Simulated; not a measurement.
C6H2MoO6 (Mo(C(OH)H)(CO)5) (charge −1, doublet)

```xyz
15

Mo   -0.0543   -0.0601   -0.5336
C    -0.0892   -0.0792    1.6715
O     0.7429    0.7662    2.4139
H    -0.7225   -0.7041    2.3334
H     0.5716    0.6061    3.3514
C    -0.0275   -0.0429   -2.5474
O    -0.0093   -0.0296   -3.7191
C     1.9831   -0.0544   -0.4182
O     3.1406   -0.0712   -0.3423
C    -2.0846   -0.0600   -0.4142
O    -3.2402   -0.0488   -0.2951
C    -0.0432    1.9780   -0.4311
O    -0.0567    3.1361   -0.3632
C    -0.0595   -2.0901   -0.4116
O    -0.0512   -3.2460   -0.2944
```

Geometry: r2SCAN-D4/def2-SVP; core potentials replace the inner electrons of Mo; the highest occupied orbital lies above zero, a sign that basis and functional describe the outermost electron poorly.

Computed with UKS PBE0-D4/def2-TZVP.

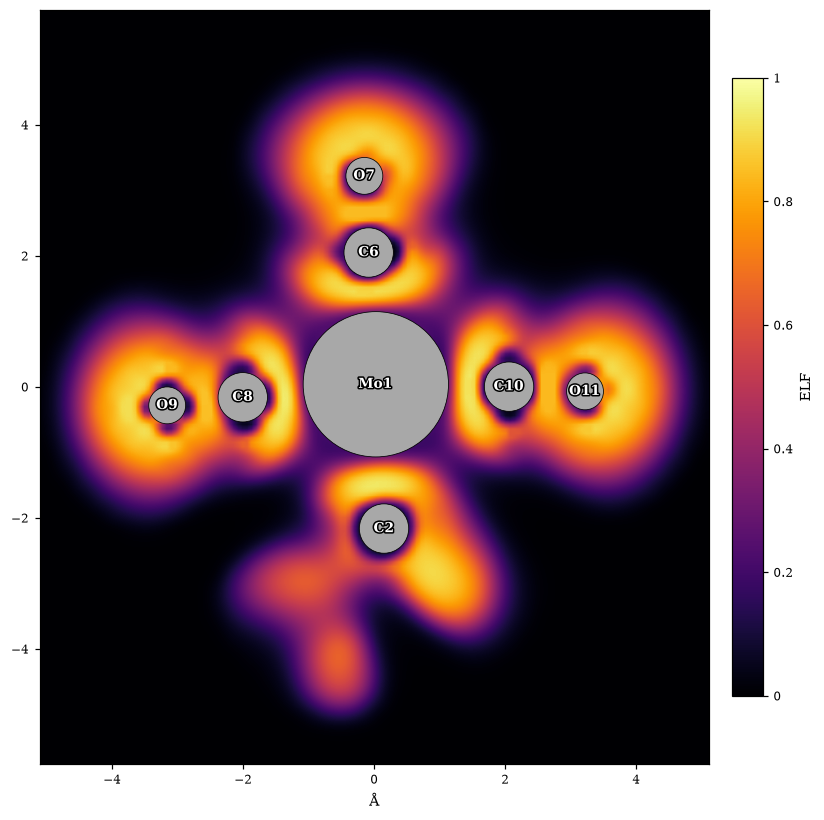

Figure 1. Electron localisation function on the plane of atoms C2, Mo1 and C10. Grey discs cover the atomic cores.

Read the bonding off the picture.

- The section cuts through Mo, C and O sites.
- C–O (1.17 Å): the ELF peaks at about 0.85 between the atoms; a multiple bond.
- C–Mo (2.01 Å): the ELF peaks at about 0.90 in the valence shell of C, 0.6 Å from its nucleus, and drops to about 0.20 between the two atoms.
- C–Mo (2.21 Å): the ELF peaks at about 0.95 in the valence shell of C, 0.7 Å from its nucleus, and is about 0.30 at the midpoint.
- The ELF also peaks beside O9, O11 and O7, away from the bonds: non-bonding electrons, paired or unpaired.

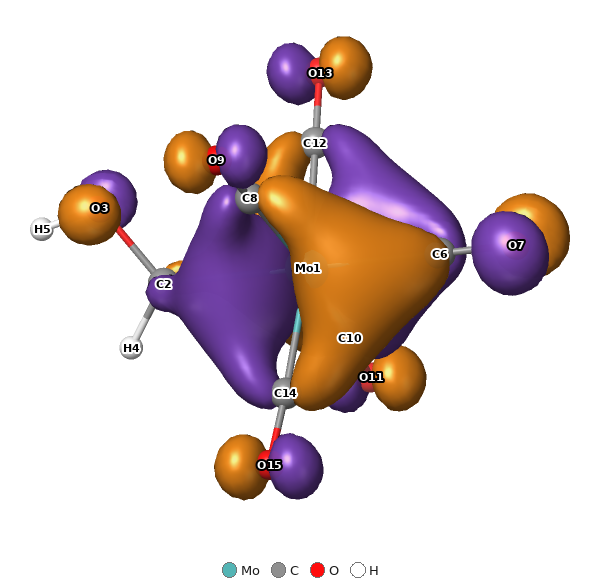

Figure 2. The HOMO−1 (β) at ±0.1 Å⁻³ᐟ² (orange and purple are the two phases), seen at a tilt.

Where does this orbital lie, and at what energy?

Its weight (Hirshfeld) is mainly on Mo1 (about 45 %), C6 (about 10 %) and O7 (about 5 %). Its energy is −2.20 eV.

The PBE0-D4/def2-TZVP single point behind this (15 atoms in its input) took 1.8 min on 4 threads of Intel Xeon at 2.5 GHz. Command: `dft run in.yaml --threads 4 --pin off --events-out ev --progress --plain --max-ram 9574MiB`. The host was shared, and the program was a development build.
